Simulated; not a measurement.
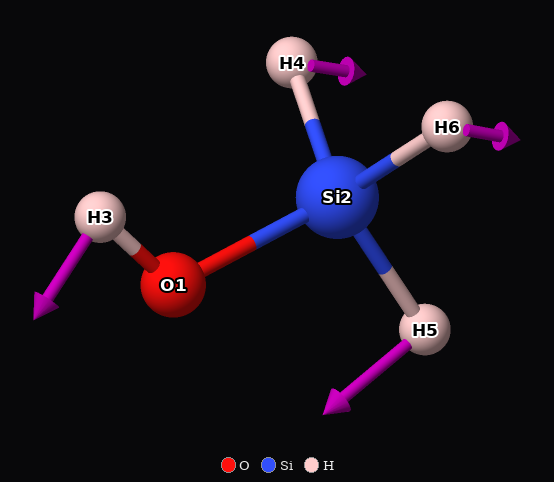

The arrows show one normal mode. Harmonic vibrations computed with RKS PBE0-D4/def2-TZVP at a stationary point of the same level.

Describe the motion.

Mostly H–Si–O bending.

At what wavenumber does it lie?

680 cm⁻¹; it is mode 2 of 12 counted from the lowest.

Timing: the PBE0-D4/def2-TZVP vibrational analysis behind this (6 atoms in its input) took 11 s of wall time on 4 threads of AMD EPYC 7R13. The host was shared, so the time is rough. The program was a development build.
